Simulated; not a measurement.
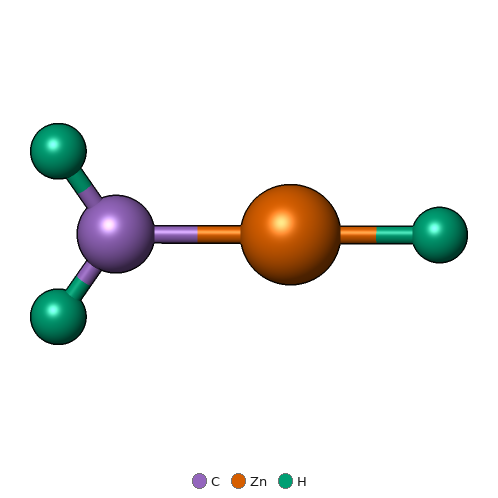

The species has charge −1 and is a spin singlet. Computed geometry: PBE0-D4/def2-TZVPD optimisation. No frequency run is at hand to confirm it as a minimum. Properties computed with RHF-CCSD(T), frozen core with 3s3p of Cu, Zn/def2-TZVPPD.

What is the T1 diagnostic?

Answer. 0.018.

Cost: the run behind this (5 atoms in its input) took 20 s of wall time on 2 threads of Arm Neoverse V2. The host was shared, and the program was a development build.
